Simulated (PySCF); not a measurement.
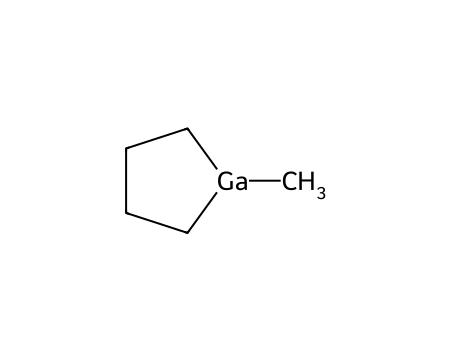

(Drawn from a calculation with PySCF.)

A structural formula.

> Write the SMILES.

[CH3][Ga]1[CH2]CC[CH2]1

> Give the formula, hydrogens included.

C5H11Ga.

Time and hardware: the PySCF run behind this (17 atoms in its input) needed 2.9 min (wall time) on one thread of Intel Xeon at 2.5 GHz, with a peak memory of 1.4 GiB. The host was shared, so the time is rough.
